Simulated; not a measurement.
Run report: Si$_{2}$H$_{5}$Cl$_{2}$F, geometry relaxation (part 1 of 2)

The run: geometry relaxation of Si$_{2}$H$_{5}$Cl$_{2}$F. Method and program: RKS BHLYP-D4/def2-SVP.

It belongs to a series of runs on one base structure; here: end point A relaxed. Figures and captions count atoms from 1; the log counts them from 0 in places.

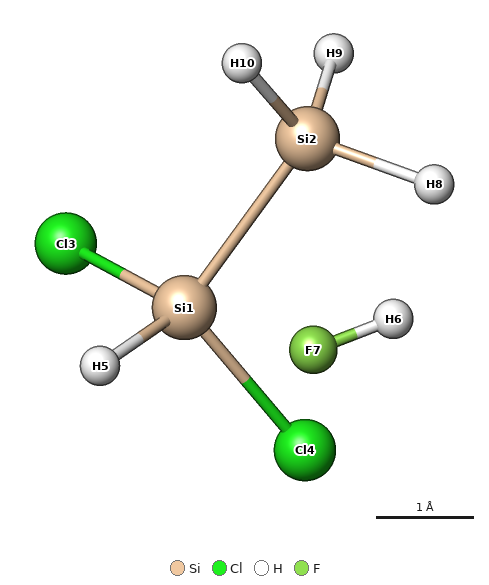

Fig. 1: The structure as given in the input (ball-and-stick view, seen at a tilt; atoms are numbered from 1 in the order of the input).

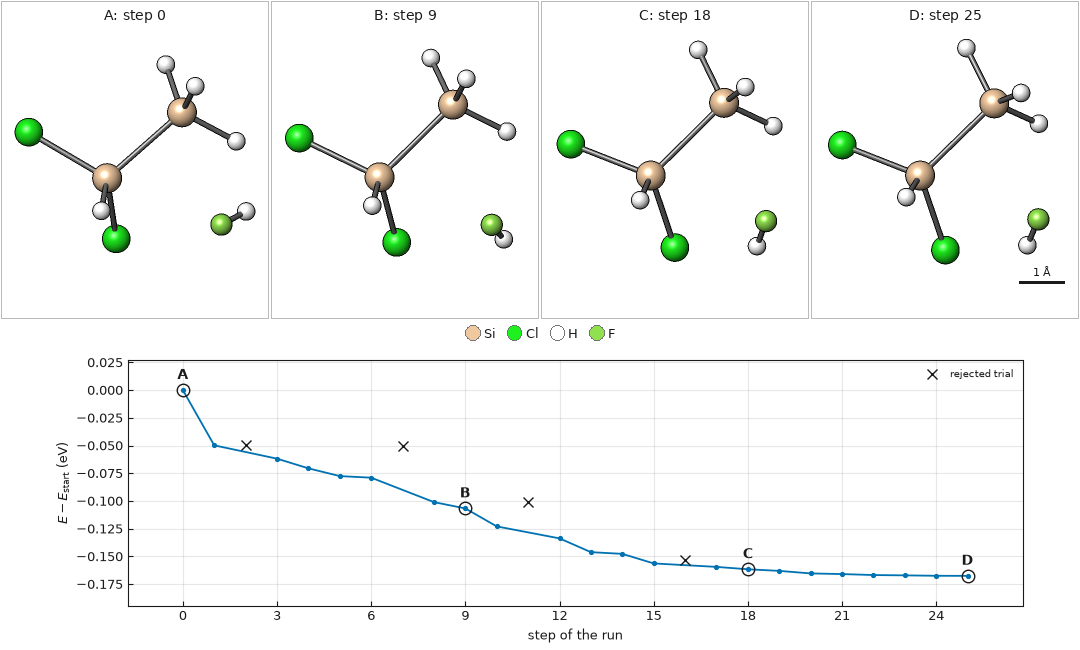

Fig. 2: Frames of the relaxation (ball-and-stick view, seen at a tilt) above the curves, on which the letters mark them (the first geometry is step 0 here and step 1 in the log).

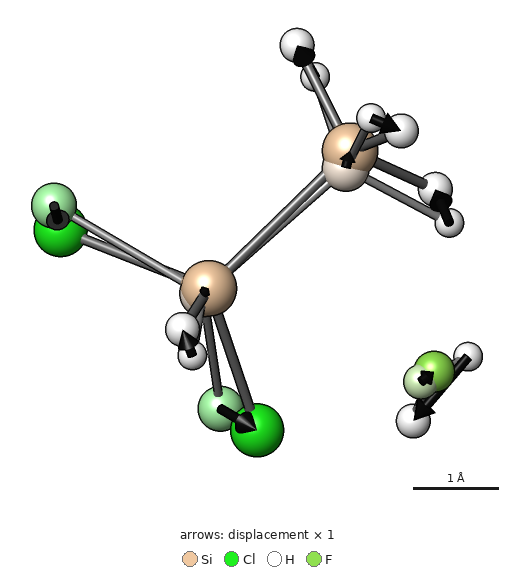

Fig. 3: Start (faint) and end (solid) with the displacements as black arrows, at true length (ball-and-stick view, seen at a tilt). The two geometries are laid on each other by the best rigid fit. After 25 geometry steps the energy has fallen by 0.168 eV. Largest force component: 1.1 eV/Å at the start, 0.006 eV/Å at the end. The line search rejected the trial steps at points 2, 7, 11, 16 (counted from 0) and went back. The largest move after the best rigid fit is that of H6, 1.01 Å. Largest moves by element: H 1.01 Å, Cl 0.68 Å, F 0.21 Å, Si 0.21 Å. Distances before and after: Si1–Si2 2.257 → 2.344 Å, Si1–Cl4 2.066 → 2.099 Å, H6–F7 0.906 → 0.921 Å, Si1–Cl3 2.070 → 2.063 Å. Among the angles that change: Si2–Si1–Cl3 107.5° → 110.3°, H8–Si2–H10 108.7° → 111.2°, Cl4–Si1–H5 108.3° → 106.3°. (Atoms are counted from 1 in the order of the input.)

These pictures come from the run below.

**The input**
```yaml
crystal:
  periodic: [false, false, false]
  atoms:
    - { symbol: Si, position_ang: [-0.628657, 0.903412, -0.622225] }
    - { symbol: Si, position_ang: [0.085869, -1.184834, -0.150738] }
    - { symbol: Cl, position_ang: [-1.820236, 0.787962, -2.311147] }
    - { symbol: Cl, position_ang: [-1.784596, 1.568742, 0.956192] }
    - { symbol: H, position_ang: [0.403114, 1.91061, -0.894438] }
    - { symbol: H, position_ang: [1.380338, 0.163751, 1.830428] }
    - { symbol: F, position_ang: [1.65026, 0.844415, 1.296282] }
    - { symbol: H, position_ang: [0.304984, -1.34459, 1.309048] }
    - { symbol: H, position_ang: [-0.945155, -2.166658, -0.555339] }
    - { symbol: H, position_ang: [1.354079, -1.482709, -0.858262] }
basis:
  gaussian: { orbitals: def2-SVP }
hamiltonian:
  xc: { name: BHLYP }
  dispersion: d4
relax:
  f_tol: 0.03
  max_steps: 50
```

Launched with:
```bash
dft run input.yaml --threads 2 --pin off --max-ram 3072MiB --backend cpu --events-out ev --progress --plain --runs-dir out
```

**Log**
```
The last accepted step is kept in [file] (removed where the run ends without a failure and the disk answers)
Engine: dft, aarch64-unknown-linux-gnu
Functional definition: BHLYP
  parameter a = 0.5
  exchange = (1 - a)*b88_x + a*exact_x
  correlation = lyp_c
1111 factors; integrals over basis functions are off by at most 2.4e-4 eV
mean field evaluation 1: about -43583.6904 eV, gradient 2.8e1 eV
mean field evaluation 2: about -43584.0372 eV, gradient 2.7e1 eV
mean field evaluation 4: about -43585.2016 eV, gradient 5.0e-1 eV
mean field evaluation 8: about -43585.2177 eV, gradient 4.1e-3 eV
mean field -43585.21769340 eV, -1601.7272071109 hartree, gradient 5.3e-5 eV, S^2 0.000000; 0 other end points of the search recorded, 0 dependent functions left out
the calculation of the forces begins
reference -43585.21787636 eV, -1601.7272138346 hartree; 38, 38 occupied and 73, 73 virtual orbitals, 1111 factors
relax step   1: F+E_penalty+E_count = -43585.62462500 eV  Δ(F+E_penalty+E_count) = +0.000e0 eV  max|allowed force component| = 1.091e0 eV/Å  Δτ_max = 0.0000 Å  (24 SCF iters, accepted)
these checks for a lower state are left out or cut short: starts, cluster_reference, orbital_swaps, neighbouring_geometries, increment
1111 factors; integrals over basis functions are off by at most 2.8e-4 eV
mean field evaluation 16: about -43585.2584 eV, gradient 1.9e-1 eV
mean field -43585.27329409 eV, -1601.7292503984 hartree, gradient 1.1e-5 eV, S^2 0.000000; 0 other end points of the search recorded, 0 dependent functions left out
[... from here on the field's lines of each further geometry are left out, up to the last ...]
relax step   2: F+E_penalty+E_count = -43585.67447918 eV  Δ(F+E_penalty+E_count) = -4.985e-2 eV  max|allowed force component| = 7.570e-1 eV/Å  Δτ_max = 0.1948 Å  (30 SCF iters, accepted)
relax step   3: F+E_penalty+E_count = -43585.67376484 eV  Δ(F+E_penalty+E_count) = +7.143e-4 eV  max|allowed force component| = 1.288e0 eV/Å  Δτ_max = 0.1655 Å  (30 SCF iters, rejected (line search))
relax step   4: F+E_penalty+E_count = -43585.68647832 eV  Δ(F+E_penalty+E_count) = -1.200e-2 eV  max|allowed force component| = 5.996e-1 eV/Å  Δτ_max = 0.0808 Å  (29 SCF iters, accepted)
relax step   5: F+E_penalty+E_count = -43585.69521210 eV  Δ(F+E_penalty+E_count) = -8.734e-3 eV  max|allowed force component| = 1.690e-1 eV/Å  Δτ_max = 0.1000 Å  (29 SCF iters, accepted)
relax step   6: F+E_penalty+E_count = -43585.70220313 eV  Δ(F+E_penalty+E_count) = -6.991e-3 eV  max|allowed force component| = 1.078e-1 eV/Å  Δτ_max = 0.1172 Å  (28 SCF iters, accepted)
relax step   7: F+E_penalty+E_count = -43585.70363613 eV  Δ(F+E_penalty+E_count) = -1.433e-3 eV  max|allowed force component| = 1.041e0 eV/Å  Δτ_max = 0.1950 Å  (29 SCF iters, accepted)
relax step   8: F+E_penalty+E_count = -43585.67515926 eV  Δ(F+E_penalty+E_count) = +2.848e-2 eV  max|allowed force component| = 1.910e0 eV/Å  Δτ_max = 0.1925 Å  (30 SCF iters, rejected (line search))
relax step   9: F+E_penalty+E_count = -43585.72567153 eV  Δ(F+E_penalty+E_count) = -2.204e-2 eV  max|allowed force component| = 3.151e-1 eV/Å  Δτ_max = 0.0962 Å  (29 SCF iters, accepted)
relax step  10: F+E_penalty+E_count = -43585.73137721 eV  Δ(F+E_penalty+E_count) = -5.706e-3 eV  max|allowed force component| = 8.234e-2 eV/Å  Δτ_max = 0.0585 Å  (29 SCF iters, accepted)
relax step  11: F+E_penalty+E_count = -43585.74757179 eV  Δ(F+E_penalty+E_count) = -1.619e-2 eV  max|allowed force component| = 4.952e-1 eV/Å  Δτ_max = 0.1488 Å  (28 SCF iters, accepted)
relax step  12: F+E_penalty+E_count = -43585.72537646 eV  Δ(F+E_penalty+E_count) = +2.220e-2 eV  max|allowed force component| = 1.563e0 eV/Å  Δτ_max = 0.1959 Å  (29 SCF iters, rejected (line search))
relax step  13: F+E_penalty+E_count = -43585.75837701 eV  Δ(F+E_penalty+E_count) = -1.081e-2 eV  max|allowed force component| = 2.463e-1 eV/Å  Δτ_max = 0.0979 Å  (29 SCF iters, accepted)
relax step  14: F+E_penalty+E_count = -43585.77081021 eV  Δ(F+E_penalty+E_count) = -1.243e-2 eV  max|allowed force component| = 1.506e-1 eV/Å  Δτ_max = 0.0999 Å  (29 SCF iters, accepted)
relax step  15: F+E_penalty+E_count = -43585.77233281 eV  Δ(F+E_penalty+E_count) = -1.523e-3 eV  max|allowed force component| = 1.939e-1 eV/Å  Δτ_max = 0.1334 Å  (29 SCF iters, accepted)
relax step  16: F+E_penalty+E_count = -43585.78096761 eV  Δ(F+E_penalty+E_count) = -8.635e-3 eV  max|allowed force component| = 6.290e-2 eV/Å  Δτ_max = 0.0817 Å  (29 SCF iters, accepted)
relax step  17: F+E_penalty+E_count = -43585.77770929 eV  Δ(F+E_penalty+E_count) = +3.258e-3 eV  max|allowed force component| = 4.593e-1 eV/Å  Δτ_max = 0.0795 Å  (28 SCF iters, rejected (line search))
relax step  18: F+E_penalty+E_count = -43585.78410081 eV  Δ(F+E_penalty+E_count) = -3.133e-3 eV  max|allowed force component| = 9.710e-2 eV/Å  Δτ_max = 0.0378 Å  (29 SCF iters, accepted)
relax step  19: F+E_penalty+E_count = -43585.78623714 eV  Δ(F+E_penalty+E_count) = -2.136e-3 eV  max|allowed force component| = 1.159e-1 eV/Å  Δτ_max = 0.0892 Å  (29 SCF iters, accepted)
relax step  20: F+E_penalty+E_count = -43585.78769689 eV  Δ(F+E_penalty+E_count) = -1.460e-3 eV  max|allowed force component| = 1.030e-1 eV/Å  Δτ_max = 0.0274 Å  (30 SCF iters, accepted)
relax step  21: F+E_penalty+E_count = -43585.78998470 eV  Δ(F+E_penalty+E_count) = -2.288e-3 eV  max|allowed force component| = 1.223e-1 eV/Å  Δτ_max = 0.0882 Å  (29 SCF iters, accepted)
relax step  22: F+E_penalty+E_count = -43585.79056180 eV  Δ(F+E_penalty+E_count) = -5.771e-4 eV  max|allowed force component| = 9.331e-2 eV/Å  Δτ_max = 0.0355 Å  (29 SCF iters, accepted)
relax step  23: F+E_penalty+E_count = -43585.79145161 eV  Δ(F+E_penalty+E_count) = -8.898e-4 eV  max|allowed force component| = 4.781e-2 eV/Å  Δτ_max = 0.0312 Å  (28 SCF iters, accepted)
relax step  24: F+E_penalty+E_count = -43585.79173644 eV  Δ(F+E_penalty+E_count) = -2.848e-4 eV  max|allowed force component| = 7.632e-2 eV/Å  Δτ_max = 0.0240 Å  (30 SCF iters, accepted)
relax step  25: F+E_penalty+E_count = -43585.79211615 eV  Δ(F+E_penalty+E_count) = -3.797e-4 eV  max|allowed force component| = 4.616e-2 eV/Å  Δτ_max = 0.0118 Å  (30 SCF iters, accepted)
the calculation of the forces begins
reference -43585.38715384 eV, -1601.7334346672 hartree; 38, 38 occupied and 73, 73 virtual orbitals, 1111 factors
relax step  26: F+E_penalty+E_count = -43585.79218222 eV  Δ(F+E_penalty+E_count) = -6.607e-5 eV  max|allowed force component| = 5.959e-3 eV/Å  Δτ_max = 0.0063 Å  (23 SCF iters, accepted)
1111 factors; integrals over basis functions are off by at most 5.3e-4 eV
mean field evaluation 192: about -43584.1198 eV, gradient 2.8e1 eV
mean field -43585.38697338 eV, -1601.7334280352 hartree, gradient 1.9e-5 eV, S^2 0.000000; 1 other end points of the search recorded, 0 dependent functions left out
the calculation of the forces begins
reference -43585.38715384 eV, -1601.7334346672 hartree; 38, 38 occupied and 73, 73 virtual orbitals, 1111 factors
Total energy: -43585.79236268 eV, -1601.7483258175 hartree
Atom 0 at    -0.562285     0.838938    -0.614270 Å, force    -0.001152     0.000331     0.001239 eV/Å
Atom 1 at     0.115059    -1.374060    -0.241632 Å, force    -0.000722    -0.000221     0.000958 eV/Å
Atom 2 at    -2.220646     0.881832    -1.841401 Å, force    -0.000278    -0.000207     0.000733 eV/Å
Atom 3 at    -1.143949     1.690694     1.213719 Å, force    -0.000141    -0.001580    -0.003086 eV/Å
Atom 4 at     0.438792     1.748216    -1.192289 Å, force     0.000477     0.000353     0.000065 eV/Å
Atom 5 at     0.992798     1.070821     1.823728 Å, force    -0.003818     0.002791     0.003798 eV/Å
Atom 6 at     1.668593     0.635620     1.373569 Å, force     0.005959    -0.003132    -0.003221 eV/Å
Atom 7 at    -0.163492    -1.725086     1.166944 Å, force    -0.000268     0.000581    -0.000900 eV/Å
Atom 8 at    -0.676836    -2.250500    -1.135507 Å, force     0.000654     0.000541    -0.000309 eV/Å
Atom 9 at     1.551967    -1.516374    -0.553059 Å, force    -0.000710     0.000543     0.000721 eV/Å
Dipole moment:     0.104531    -0.051282     0.074495 e Å
```

**Trajectory as extended XYZ (Å, eV, eV/Å), 26 frames, from step=1 to step=26**
```
10
Properties=species:S:1:pos:R:3:forces:R:3 step=1 energy=-43585.62462
Si   -0.6287    0.9034   -0.6222   -0.3071   1.0141  -0.2150
Si    0.0859   -1.1848   -0.1507    0.3006  -1.0913   0.0664
Cl   -1.8202    0.7880   -2.3111    0.0037  -0.0109  -0.0032
Cl   -1.7846    1.5687    0.9562   -0.0210  -0.0089   0.0264
H     0.4031    1.9106   -0.8944    0.0078  -0.0010  -0.0091
H     1.3803    0.1638    1.8304   -0.1826  -0.4695   0.4952
F     1.6503    0.8444    1.2963    0.2392   0.5564  -0.4202
H     0.3050   -1.3446    1.3090   -0.0022  -0.0091   0.0319
H    -0.9452   -2.1667   -0.5553   -0.0067   0.0047   0.0083
H     1.3541   -1.4827   -0.8583   -0.0317   0.0155   0.0194
10
Properties=species:S:1:pos:R:3:forces:R:3 step=2 energy=-43585.67448
Si   -0.6402    0.9262   -0.6307   -0.0305   0.0147  -0.0372
Si    0.0722   -1.2412   -0.1806    0.1124  -0.1090   0.1339
Cl   -1.8294    0.8066   -2.3205   -0.0308   0.0517  -0.0213
Cl   -1.7949    1.5755    0.9573    0.0158   0.0056  -0.0045
H     0.3981    1.9277   -0.9002   -0.0021   0.0098   0.0121
H     1.4351    0.2810    1.9760    0.2828   0.6789  -0.7570
F     1.6918    0.8580    1.2876   -0.3024  -0.6408   0.7520
H     0.2909   -1.3950    1.2814   -0.0053  -0.0210  -0.0201
H    -0.9662   -2.2142   -0.5841   -0.0119   0.0238  -0.0406
H     1.3427   -1.5245   -0.8865   -0.0279  -0.0138  -0.0172
10
Properties=species:S:1:pos:R:3:forces:R:3 step=3 energy=-43585.67376 accepted=F
Si   -0.6376    0.9115   -0.6330    0.0342  -0.0298  -0.0340
Si    0.0737   -1.2689   -0.1875    0.0217  -0.0207   0.0719
Cl   -1.8380    0.8377   -2.3195    0.0055   0.0125   0.0169
Cl   -1.7803    1.5644    0.9622   -0.0114  -0.0005   0.0458
H     0.4021    1.9158   -0.8885    0.0056  -0.0070  -0.0145
H     1.4455    0.4210    2.0637    0.3782   0.7004  -1.2878
F     1.6927    0.8434    1.2582   -0.4000  -0.6669   1.2802
H     0.2901   -1.4496    1.2712   -0.0191   0.0027  -0.0541
H    -0.9805   -2.2151   -0.6165   -0.0052   0.0052  -0.0193
H     1.3323   -1.5602   -0.9104   -0.0095   0.0042  -0.0051
10
Properties=species:S:1:pos:R:3:forces:R:3 step=4 energy=-43585.68648
Si   -0.6324    0.9124   -0.6309    0.0056   0.0236  -0.0140
Si    0.0802   -1.2640   -0.1743   -0.0181  -0.0074  -0.0392
Cl   -1.8358    0.8381   -2.3152    0.0079  -0.0047   0.0241
Cl   -1.7733    1.5641    0.9676    0.0019  -0.0045   0.0181
H     0.4060    1.9159   -0.8947    0.0049  -0.0105  -0.0033
H     1.4180    0.3573    1.9965    0.2144   0.4705  -0.5875
F     1.6799    0.8733    1.2695   -0.2299  -0.4495   0.5996
H     0.2918   -1.4371    1.2847    0.0025  -0.0008  -0.0172
H    -0.9740   -2.2093   -0.6064    0.0121  -0.0034   0.0049
H     1.3398   -1.5506   -0.8970   -0.0011  -0.0133   0.0145
10
Properties=species:S:1:pos:R:3:forces:R:3 step=5 energy=-43585.69521
Si   -0.6227    0.9021   -0.6345    0.0096   0.0139  -0.0299
Si    0.0741   -1.2833   -0.1970    0.0106  -0.0040  -0.0053
Cl   -1.8525    0.8475   -2.3002    0.0098   0.0076   0.0156
Cl   -1.7410    1.5452    0.9849    0.0193   0.0048   0.0114
H     0.4228    1.8980   -0.9065   -0.0228  -0.0162   0.0085
H     1.4009    0.4437    2.0440    0.0571   0.1470  -0.1690
F     1.6905    0.8958    1.2974   -0.1019  -0.1491   0.1527
H     0.2829   -1.4466    1.2630    0.0121  -0.0276  -0.0240
H    -0.9870   -2.2227   -0.6300    0.0256   0.0255   0.0131
H     1.3320   -1.5796   -0.9213   -0.0194  -0.0019   0.0269
10
Properties=species:S:1:pos:R:3:forces:R:3 step=6 energy=-43585.70220
Si   -0.6076    0.8989   -0.6431   -0.0642   0.0009  -0.0051
Si    0.0867   -1.2886   -0.2109    0.0237  -0.0319   0.0401
Cl   -1.8857    0.8471   -2.2714    0.0072  -0.0034  -0.0013
Cl   -1.6853    1.5612    0.9996    0.0380  -0.0107   0.0178
H     0.4224    1.8974   -0.9494    0.0445   0.0019   0.0137
H     1.3355    0.5230    2.1003   -0.0630   0.0011   0.0764
F     1.6722    0.8393    1.3109    0.0344   0.0411  -0.1078
H     0.3063   -1.4635    1.2444   -0.0199  -0.0260  -0.0170
H    -0.9819   -2.2194   -0.6402    0.0016   0.0146  -0.0111
H     1.3375   -1.5953   -0.9405   -0.0022   0.0124  -0.0056
```

Time and hardware: the BHLYP-D4/def2-SVP relaxation behind this (10 atoms in its input) took 98 s on 2 threads of Arm Neoverse V1, with a peak memory of 0.27 GiB. The host was shared, so the time is rough. The program was a development build.
